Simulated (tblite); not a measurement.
Run report: C4H12F2O2Si3, geometry relaxation (part 1 of 2)

System: C4H12F2O2Si3.
Method: GFN2-xTB geometry optimisation, gas phase (tblite 0.8.0).

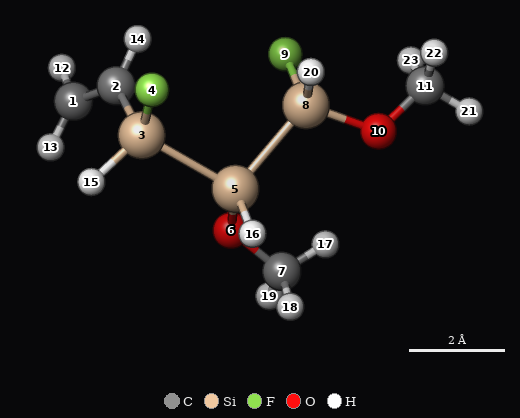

The starting structure (ball-and-stick view, seen at a tilt; atoms are numbered from 1 in the order of the input).

### The input
```
{"job": {"xc": "GFN2-xTB", "basis": "xTB", "kind": "relax"}, "charge": 0, "multiplicity": 1}
C      3.359300    -1.153200    -1.727700
C      2.563500    -1.489600    -0.704800
Si     2.372600    -0.576600     0.881900
F      2.211400    -1.650900     2.043400
Si     0.518700     0.820200     0.847800
O      0.524300     1.853100    -0.479100
C     -0.463000     2.869300    -0.564300
Si    -1.186600    -0.733000     0.798800
F     -1.059700    -1.703400    -0.481400
O     -2.672500     0.035300     0.689400
C     -3.812500    -0.751900     0.378700
H      3.394300    -1.778800    -2.612900
H      3.957000    -0.250100    -1.715900
H      1.986200    -2.407000    -0.752100
H      3.589700     0.230800     1.147200
H      0.446000     1.656900     2.090600
H     -1.463700     2.437300    -0.660600
H     -0.427300     3.529000     0.307200
H     -0.263000     3.467300    -1.448900
H     -1.196800    -1.574800     2.025300
H     -4.686300    -0.084200     0.374400
H     -3.979300    -1.517600     1.143100
H     -3.716900    -1.200800    -0.598700
```

The first line tells a small driver script what to run in tblite; the rest is the geometry in Å.

Machine: 1 CPU thread, shared host.

Run as:
```bash
OMP_NUM_THREADS=1 python <driver script> task.json out
```

### What the program printed
```
step      E/eV     max force
  0   -1023.63087    2.291
  1   -1023.78553    0.880
  2   -1023.84878    0.774
  3   -1023.88892    0.761
  4   -1023.93385    0.492
  5   -1023.95433    0.352
  6   -1023.97902    0.442
  7   -1024.00242    0.425
  8   -1024.01907    0.338
  9   -1024.02856    0.232
 10   -1024.03728    0.212
 11   -1024.04647    0.224
 12   -1024.05585    0.239
 13   -1024.06344    0.186
 14   -1024.06914    0.194
 15   -1024.07469    0.207
 16   -1024.08108    0.186
 17   -1024.08710    0.145
 18   -1024.09172    0.141
 19   -1024.09494    0.118
 20   -1024.09755    0.122
 21   -1024.09998    0.109
 22   -1024.10209    0.097
 23   -1024.10396    0.095
 24   -1024.10599    0.094
 25   -1024.10844    0.105
 26   -1024.11141    0.133
 27   -1024.11498    0.176
 28   -1024.11916    0.233
 29   -1024.12343    0.207
 30   -1024.12684    0.114
 31   -1024.12901    0.084
 32   -1024.13049    0.094
 33   -1024.13175    0.106
 34   -1024.13291    0.076
 35   -1024.13393    0.063
 36   -1024.13484    0.072
 37   -1024.13581    0.080
 38   -1024.13709    0.093
 39   -1024.13877    0.084
 40   -1024.14066    0.090
 41   -1024.14246    0.088
 42   -1024.14423    0.092
 43   -1024.14594    0.084
 44   -1024.14761    0.078
 45   -1024.14935    0.091
 46   -1024.15085    0.076
 47   -1024.15203    0.073
 48   -1024.15313    0.079
 49   -1024.15441    0.101
 50   -1024.15603    0.097
 51   -1024.15783    0.089
 52   -1024.15936    0.082
 53   -1024.16050    0.077
 54   -1024.16157    0.083
 55   -1024.16258    0.062
 56   -1024.16332    0.056
 57   -1024.16375    0.054
 58   -1024.16407    0.050
 59   -1024.16450    0.046
 60   -1024.16501    0.056
 61   -1024.16561    0.062
 62   -1024.16627    0.058
 63   -1024.16702    0.053
 64   -1024.16779    0.053
 65   -1024.16849    0.062
 66   -1024.16911    0.061
 67   -1024.16971    0.047
 68   -1024.17038    0.066
 69   -1024.17120    0.069
 70   -1024.17209    0.076
 71   -1024.17287    0.076
 72   -1024.17350    0.058
 73   -1024.17407    0.050
 74   -1024.17468    0.058
 75   -1024.17526    0.051
 76   -1024.17577    0.057
 77   -1024.17631    0.063
 78   -1024.17704    0.069
 79   -1024.17789    0.088
 80   -1024.17864    0.067
 81   -1024.17920    0.056
 82   -1024.17969    0.046
 83   -1024.18021    0.044
 84   -1024.18075    0.045
 85   -1024.18118    0.041
 86   -1024.18154    0.038
 87   -1024.18154    0.038
 88   -1024.18172    0.035
 89   -1024.18227    0.036
 90   -1024.18239    0.040
 91   -1024.18259    0.049
 92   -1024.18290    0.041
 93   -1024.18313    0.043
 94   -1024.18348    0.036
 95   -1024.18370    0.027
 96   -1024.18384    0.023
 97   -1024.18393    0.023
 98   -1024.18403    0.026
 99   -1024.18414    0.023
100   -1024.18423    0.020
101   -1024.18431    0.020
102   -1024.18442    0.029
103   -1024.18456    0.029
104   -1024.18469    0.026
105   -1024.18478    0.020
106   -1024.18485    0.018
107   -1024.18491    0.022
108   -1024.18501    0.026
109   -1024.18511    0.022
110   -1024.18520    0.019
111   -1024.18528    0.020
112   -1024.18536    0.018
113   -1024.18543    0.021
114   -1024.18549    0.016
115   -1024.18555    0.018
116   -1024.18564    0.023
117   -1024.18575    0.028
118   -1024.18590    0.034
119   -1024.18605    0.032
120   -1024.18621    0.033
121   -1024.18635    0.025
122   -1024.18647    0.024
123   -1024.18658    0.024
124   -1024.18671    0.027
125   -1024.18688    0.032
126   -1024.18708    0.029
127   -1024.18727    0.026
128   -1024.18743    0.027
129   -1024.18759    0.031
130   -1024.18779    0.033
131   -1024.18801    0.040
132   -1024.18819    0.032
133   -1024.18833    0.024
134   -1024.18849    0.030
135   -1024.18865    0.028
136   -1024.18878    0.031
137   -1024.18890    0.024
138   -1024.18901    0.026
139   -1024.18916    0.034
140   -1024.18935    0.033
141   -1024.18959    0.037
142   -1024.18976    0.038
143   -1024.19002    0.037
144   -1024.19026    0.038
145   -1024.19082    0.039
146   -1024.19104    0.038
147   -1024.19146    0.036
148   -1024.19169    0.034
149   -1024.19192    0.032
150   -1024.19210    0.039
151   -1024.19234    0.040
152   -1024.19269    0.028
153   -1024.19290    0.026
154   -1024.19304    0.028
155   -1024.19318    0.030
156   -1024.19335    0.030
157   -1024.19359    0.038
158   -1024.19391    0.039
159   -1024.19419    0.047
160   -1024.19443    0.048
161   -1024.19468    0.032
162   -1024.19505    0.034
163   -1024.19526    0.031
164   -1024.19554    0.039
165   -1024.19579    0.038
166   -1024.19610    0.035
167   -1024.19646    0.057
168   -1024.19678    0.038
169   -1024.19724    0.035
170   -1024.19783    0.048
171   -1024.19820    0.050
172   -1024.19880    0.041
173   -1024.19917    0.035
174   -1024.19948    0.034
175   -1024.19975    0.038
176   -1024.20009    0.048
177   -1024.20045    0.044
178   -1024.20079    0.039
179   -1024.20099    0.053
180   -1024.20139    0.046
181   -1024.20173    0.037
182   -1024.20225    0.035
183   -1024.20244    0.030
184   -1024.20277    0.034
185   -1024.20297    0.035
186   -1024.20317    0.031
187   -1024.20338    0.029
188   -1024.20368    0.033
189   -1024.20402    0.037
190   -1024.20442    0.045
191   -1024.20481    0.041
192   -1024.20527    0.039
193   -1024.20577    0.053
194   -1024.20636    0.069
195   -1024.20697    0.065
196   -1024.20768    0.060
197   -1024.20825    0.092
198   -1024.20899    0.064
199   -1024.20955    0.048
200   -1024.21000    0.047
201   -1024.21033    0.044
202   -1024.21068    0.043
203   -1024.21100    0.041
204   -1024.21137    0.039
205   -1024.21185    0.056
206   -1024.21256    0.090
207   -1024.21335    0.120
208   -1024.21454    0.099
209   -1024.21580    0.065
210   -1024.21651    0.067
211   -1024.21720    0.086
212   -1024.21781    0.088
213   -1024.21849    0.076
214   -1024.21936    0.076
215   -1024.22009    0.065
216   -1024.22080    0.066
217   -1024.22157    0.053
218   -1024.22231    0.071
219   -1024.22323    0.106
220   -1024.22422    0.084
221   -1024.22534    0.063
222   -1024.22620    0.061
223   -1024.22676    0.067
224   -1024.22747    0.071
225   -1024.22842    0.065
226   -1024.22910    0.069
227   -1024.22985    0.055
228   -1024.23065    0.086
229   -1024.23153    0.077
230   -1024.23261    0.095
231   -1024.23384    0.082
232   -1024.23491    0.113
233   -1024.23581    0.050
234   -1024.23652    0.077
235   -1024.23742    0.058
236   -1024.23819    0.054
237   -1024.23882    0.054
238   -1024.23926    0.068
239   -1024.23962    0.063
240   -1024.24009    0.049
241   -1024.24059    0.038
242   -1024.24126    0.053
243   -1024.24172    0.068
244   -1024.24262    0.059
245   -1024.24339    0.045
246   -1024.24414    0.045
247   -1024.24474    0.056
248   -1024.24526    0.068
249   -1024.24550    0.049
250   -1024.24605    0.069
251   -1024.24645    0.056
252   -1024.24693    0.038
253   -1024.24723    0.040
254   -1024.24758    0.040
255   -1024.24791    0.037
256   -1024.24824    0.042
257   -1024.24839    0.053
258   -1024.24869    0.042
259   -1024.24887    0.033
260   -1024.24922    0.032
261   -1024.24958    0.038
262   -1024.25017    0.043
263   -1024.25075    0.048
264   -1024.25128    0.051
265   -1024.25175    0.059
266   -1024.25137    0.143
267   -1024.25276    0.068
268   -1024.25337    0.060
269   -1024.25516    0.053
270   -1024.25570    0.064
271   -1024.25654    0.084
272   -1024.25776    0.080
273   -1024.25871    0.065
274   -1024.25949    0.071
275   -1024.26062    0.056
276   -1024.26167    0.087
277   -1024.26200    0.196
278   -1024.26350    0.065
279   -1024.26426    0.048
280   -1024.26498    0.059
281   -1024.26536    0.041
282   -1024.26579    0.039
283   -1024.26618    0.033
284   -1024.26652    0.039
285   -1024.26686    0.043
286   -1024.26725    0.063
287   -1024.26766    0.047
288   -1024.26813    0.038
289   -1024.26863    0.040
290   -1024.26897    0.048
291   -1024.26948    0.048
292   -1024.26986    0.043
293   -1024.27017    0.053
294   -1024.27043    0.043
295   -1024.27069    0.044
296   -1024.27094    0.027
297   -1024.27117    0.032
298   -1024.27136    0.035
299   -1024.27153    0.028
300   -1024.27171    0.033
301   -1024.27193    0.036
302   -1024.27220    0.040
303   -1024.27251    0.042
304   -1024.27282    0.046
305   -1024.27310    0.044
306   -1024.27336    0.033
307   -1024.27362    0.031
308   -1024.27386    0.028
309   -1024.27408    0.027
310   -1024.27427    0.026
311   -1024.27447    0.032
312   -1024.27468    0.036
313   -1024.27488    0.031
314   -1024.27506    0.041
315   -1024.27526    0.036
316   -1024.27546    0.029
317   -1024.27566    0.030
318   -1024.27583    0.024
319   -1024.27598    0.026
320   -1024.27612    0.025
321   -1024.27625    0.024
322   -1024.27638    0.024
323   -1024.27651    0.029
324   -1024.27666    0.030
325   -1024.27681    0.026
326   -1024.27692    0.021
327   -1024.27699    0.017
328   -1024.27704    0.018
329   -1024.27709    0.018
330   -1024.27715    0.016
331   -1024.27724    0.017
332   -1024.27730    0.020
333   -1024.27737    0.019
334   -1024.27743    0.016
335   -1024.27750    0.015
336   -1024.27755    0.020
337   -1024.27760    0.020
338   -1024.27763    0.012
339   -1024.27765    0.010
340   -1024.27768    0.014
341   -1024.27771    0.020
342   -1024.27775    0.021
343   -1024.27779    0.014
344   -1024.27782    0.010
345   -1024.27785    0.011
346   -1024.27786    0.013
347   -1024.27788    0.011
348   -1024.27789    0.008
349   -1024.27791    0.008
350   -1024.27792    0.011
351   -1024.27794    0.010
352   -1024.27796    0.013
353   -1024.27800    0.013
354   -1024.27803    0.011
355   -1024.27807    0.011
356   -1024.27809    0.011
357   -1024.27812    0.009
358   -1024.27815    0.011
359   -1024.27818    0.014
360   -1024.27822    0.016
361   -1024.27826    0.018
362   -1024.27830    0.015
363   -1024.27834    0.017
364   -1024.27839    0.013
365   -1024.27842    0.011
366   -1024.27844    0.010
367   -1024.27846    0.009
368   -1024.27848    0.008
369   -1024.27850    0.013
370   -1024.27852    0.015
371   -1024.27854    0.014
372   -1024.27856    0.009
373   -1024.27858    0.008
374   -1024.27859    0.009
375   -1024.27860    0.009
376   -1024.27861    0.009
377   -1024.27862    0.006
378   -1024.27862    0.005
379   -1024.27863    0.005
380   -1024.27863    0.006
381   -1024.27864    0.006
382   -1024.27865    0.007
383   -1024.27866    0.006
384   -1024.27867    0.005
385   -1024.27867    0.005
386   -1024.27868    0.006
387   -1024.27869    0.006
388   -1024.27870    0.009
389   -1024.27871    0.008
390   -1024.27872    0.005
391   -1024.27872    0.005
392   -1024.27873    0.007
393   -1024.27874    0.008
394   -1024.27875    0.008
395   -1024.27876    0.005
396   -1024.27876    0.007
397   -1024.27877    0.008
398   -1024.27879    0.009
399   -1024.27880    0.010
400   -1024.27882    0.010
401   -1024.27883    0.007
402   -1024.27884    0.008
403   -1024.27884    0.008
404   -1024.27885    0.006
405   -1024.27886    0.007
406   -1024.27887    0.006
407   -1024.27888    0.007
408   -1024.27889    0.007
409   -1024.27890    0.008
410   -1024.27891    0.009
411   -1024.27892    0.007
412   -1024.27893    0.006
413   -1024.27893    0.006
414   -1024.27894    0.007
415   -1024.27895    0.010
416   -1024.27897    0.009
417   -1024.27898    0.007
418   -1024.27899    0.006
419   -1024.27899    0.007
420   -1024.27900    0.006
421   -1024.27901    0.005
422   -1024.27901    0.005
423   -1024.27901    0.005
424   -1024.27902    0.005
425   -1024.27902    0.005
426   -1024.27903    0.005
427   -1024.27903    0.003
```

### Trajectory as extended XYZ (Å, eV, eV/Å), 12 frames, from step=0 to step=427
```
23
Properties=species:S:1:pos:R:3:forces:R:3 step=0 energy=-1023.63087
C     3.3593   -1.1532   -1.7277   -0.6440  -0.3640   0.4330
C     2.5635   -1.4896   -0.7048    0.7340  -0.3580  -0.8190
Si    2.3726   -0.5766    0.8819    0.2980   2.2260  -0.4540
F     2.2114   -1.6509    2.0434   -0.1050  -0.4660   0.5900
Si    0.5187    0.8202    0.8478   -0.0610   0.0770  -0.4580
O     0.5243    1.8531   -0.4791   -0.3450  -0.2590   1.1800
C    -0.4630    2.8693   -0.5643    0.2170  -0.2230  -0.1370
Si   -1.1866   -0.7330    0.7988   -0.8770   1.2290   0.7840
F    -1.0597   -1.7034   -0.4814   -0.0620  -0.2370   0.0250
O    -2.6725    0.0353    0.6894    0.7030  -1.2250  -0.2400
C    -3.8125   -0.7519    0.3787   -0.3280   0.7450   0.5020
H     3.3943   -1.7788   -2.6129    0.1160   0.2620   0.0530
H     3.9570   -0.2501   -1.7159   -0.1220  -0.2530  -0.0140
H     1.9862   -2.4070   -0.7521    0.0400  -0.0320  -0.2850
H     3.5897    0.2308    1.1472   -0.1090  -0.4710   0.1520
H     0.4460    1.6569    2.0906   -0.0400  -0.1280  -0.3200
H    -1.4637    2.4373   -0.6606    0.1180  -0.0160   0.1370
H    -0.4273    3.5290    0.3072   -0.0320  -0.1640  -0.0190
H    -0.2630    3.4673   -1.4489    0.1350  -0.0070  -0.1510
H    -1.1968   -1.5748    2.0253   -0.0660  -0.0610  -0.5880
H    -4.6863   -0.0842    0.3744    0.2290  -0.0880  -0.0060
H    -3.9793   -1.5176    1.1431    0.1110   0.0280  -0.1640
H    -3.7169   -1.2008   -0.5987    0.0900  -0.2160  -0.2000
23
Properties=species:S:1:pos:R:3:forces:R:3 step=38 energy=-1024.13709
C     3.3952   -1.1622   -1.8311   -0.0200   0.0410  -0.0100
C     2.6534   -1.4020   -0.7606   -0.0290  -0.0130  -0.0060
Si    2.4628   -0.3219    0.7725    0.0290  -0.0040  -0.0050
F     2.3716   -1.4287    1.9683   -0.0010   0.0190   0.0480
Si    0.4481    0.7464    1.0468   -0.0900  -0.0150  -0.0180
O     0.5311    1.8640   -0.1316    0.0540  -0.0170  -0.0190
C    -0.4079    2.7984   -0.5701   -0.0150  -0.0250   0.0050
Si   -1.2695   -0.7876    0.9336    0.0350  -0.0170   0.0200
F    -0.9642   -1.7925   -0.3124   -0.0310  -0.0070   0.0030
O    -2.6901   -0.0707    0.6195    0.0580   0.0190   0.0060
C    -3.9299   -0.6706    0.3543    0.0070   0.0040   0.0000
H     3.4413   -1.8364   -2.6745   -0.0230   0.0140   0.0370
H     3.9943   -0.2699   -1.9171    0.0220   0.0010   0.0150
H     2.0604   -2.3102   -0.7384    0.0200  -0.0300  -0.0370
H     3.7289    0.3358    1.0914    0.0450   0.0320  -0.0220
H     0.2945    1.4371    2.3529    0.0200  -0.0040  -0.0130
H    -1.3792    2.3286   -0.7271   -0.0470  -0.0340   0.0120
H    -0.5198    3.5997    0.1626    0.0020  -0.0020   0.0290
H    -0.0566    3.2216   -1.5119    0.0180  -0.0100   0.0050
H    -1.3977   -1.7810    2.0018   -0.0250   0.0200  -0.0260
H    -4.6842    0.1143    0.3267   -0.0240   0.0240  -0.0210
H    -4.1856   -1.3938    1.1283   -0.0080  -0.0020   0.0680
H    -3.9016   -1.1913   -0.6025    0.0030   0.0060  -0.0710
23
Properties=species:S:1:pos:R:3:forces:R:3 step=77 energy=-1024.17631
C     3.3886   -1.0922   -1.8410    0.0150  -0.0230  -0.0070
C     2.7145   -1.3747   -0.7367    0.0100  -0.0090   0.0030
Si    2.5720   -0.2797    0.7883   -0.0200   0.0090   0.0180
F     2.7206   -1.2881    2.0622   -0.0140   0.0180  -0.0270
Si    0.4714    0.6006    1.0860    0.0130   0.0030   0.0250
O     0.5060    1.6989   -0.1148   -0.0050   0.0060  -0.0070
C    -0.5034    2.5759   -0.5131   -0.0210   0.0230  -0.0090
Si   -1.2881   -0.8860    0.9610   -0.0230  -0.0040  -0.0260
F    -1.0224   -1.9472   -0.2460   -0.0050   0.0030  -0.0100
O    -2.6050   -0.0276    0.5507   -0.0140  -0.0400  -0.0090
C    -3.9123   -0.4620    0.2728    0.0110   0.0010   0.0140
H     3.3957   -1.7482   -2.6973    0.0000  -0.0230  -0.0350
H     3.9775   -0.1946   -1.9399   -0.0210   0.0190   0.0300
H     2.1424   -2.2960   -0.7085    0.0090  -0.0110  -0.0150
H     3.7786    0.5385    0.9218   -0.0010   0.0010   0.0060
H     0.3115    1.3216    2.3759   -0.0090  -0.0240   0.0090
H    -1.4518    2.0513   -0.6356   -0.0120  -0.0260   0.0160
H    -0.6320    3.3638    0.2312   -0.0200   0.0170   0.0160
H    -0.2143    3.0252   -1.4628    0.0240   0.0040  -0.0280
H    -1.5785   -1.8451    2.0262   -0.0140   0.0250   0.0210
H    -4.5386    0.4202    0.1267    0.0460  -0.0280   0.0020
H    -4.3051   -1.0509    1.1046    0.0110   0.0250  -0.0210
H    -3.9320   -1.0768   -0.6304    0.0410   0.0340   0.0340
```

Cost: the GFN2-xTB geometry optimisation behind this (23 atoms in its input) needed 10 s on one thread of Intel Xeon Platinum 8488C. The machine was shared with other jobs, which can slow a run.
